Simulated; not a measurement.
# F₂H₃Si₂ (SMILES F[SiH](F)[SiH2]) (doublet): what the fields show

```yaml
atoms:
  - { symbol: F, position_ang: [-0.3755, -1.5788, 1.2059] }
  - { symbol: Si, position_ang: [0.6004, -0.6454, 0.3610] }
  - { symbol: F, position_ang: [1.2595, -1.5774, -0.7486] }
  - { symbol: Si, position_ang: [-0.5175, 1.0895, -0.7063] }
  - { symbol: H, position_ang: [1.6704, -0.1864, 1.2745] }
  - { symbol: H, position_ang: [-0.9879, 2.1550, 0.2171] }
  - { symbol: H, position_ang: [-1.5881, 0.6754, -1.6493] }
```

Geometry: PBE0-D4/def2-TZVP.

Computed with an electronic-structure code, UKS PBE0-D4/def2-TZVPP.

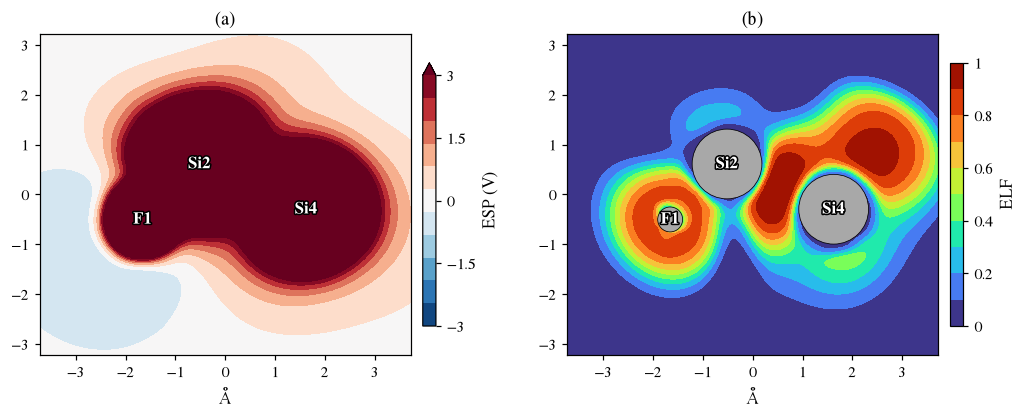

Figure 1. (a) electrostatic potential; (b) electron localisation function on the plane of atoms F1, Si2 and Si4. Grey discs cover the atomic cores in the ELF map.

Q: Interpret the plot.

A: The plane passes through F and Si nuclei. Si–F (1.59 Å): the ELF peaks at about 0.85 in the valence shell of F, 0.6 Å from its nucleus, and is about 0.55 at the midpoint. Si–Si (2.32 Å): the ELF peaks at about 1 between the atoms, as expected for a covalent bond. The ELF also peaks beside F1 and Si4, away from the bonds: non-bonding electrons, paired or unpaired. In this plane, outside the dense part of the molecule, the potential is most negative (−0.8 V) near F1.

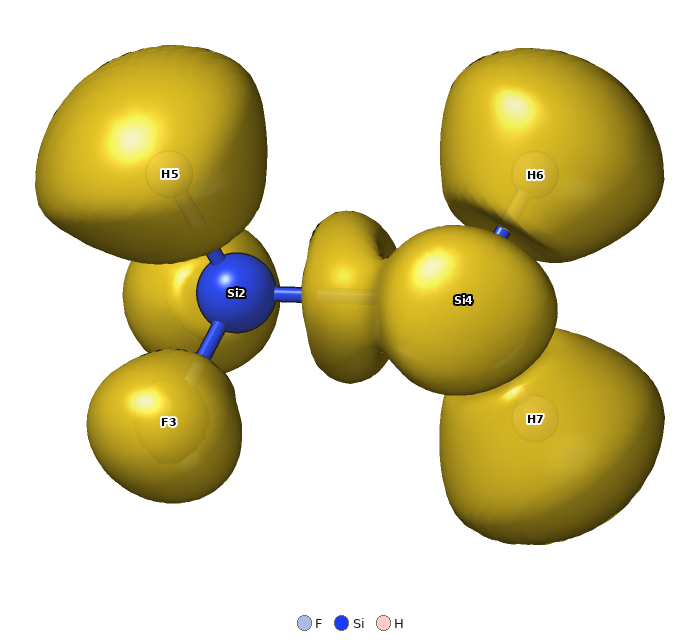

Figure 2. Isosurface of the ELF at 0.75 (yellow), seen across its widest extent. Core shells and regions of very low density are left out.

Q: What do the ELF domains correspond to?

A: At this value the surface marks out three regions around hydrogen nuclei, one region on Si in which the atom's valence shell and bonds are merged and two regions wrapped around F (its lone pairs, merged into a ring or cap).

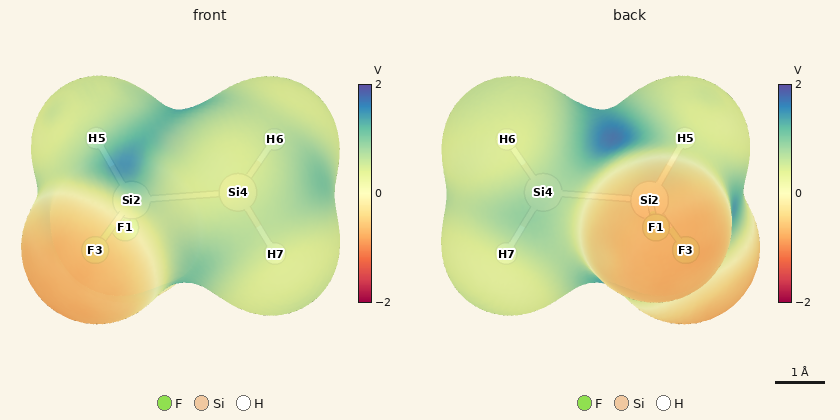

Figure 3. The electrostatic potential painted on the density surface at 0.002 e/bohr³, seen from the front and from behind; red is negative and blue positive.

Q: Where is the surface potential most negative and most positive?

A: The most negative region (about −0.8 V) lies over F1 and F3, the most positive (about +1.6 V) over Si2.

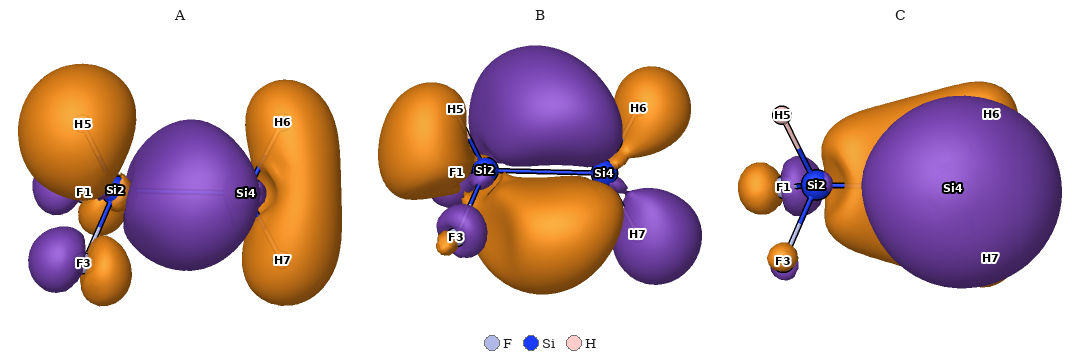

Figure 4. Three frontier orbitals at ±0.08 Å⁻³ᐟ² (orange and purple are the two phases), in no order.

Q: Order the three orbitals by energy and name them. All are α orbitals.

A: A is the HOMO−1 (α) (−8.98 eV). It lies mainly on Si4 (about 35 %), Si2 (about 25 %), H5 (about 15 %), H7 (about 5 %) and F3 (about 5 %). C is the HOMO (α) (−6.71 eV). It lies mainly on Si4 (about 75 %) and Si2 (about 10 %). B is the LUMO (α) (−0.58 eV). Its weight (Hirshfeld) is mainly on Si2 (about 40 %), Si4 (about 35 %) and H7 (about 10 %).

Q: What is the gap between the highest occupied and lowest empty α orbitals?

A: 6.13 eV between the orbital energies.

Timing: a run of the PBE0-D4/def2-TZVPP single point behind this (7 atoms in its input) took 3.7 s on 2 threads of AMD EPYC 7R13. The command was `dft run in.yaml --threads 2 --pin off --events-out ev --progress --plain --max-ram 22528MiB --backend cpu`. The host was shared, so the time is rough. The program was a development build.
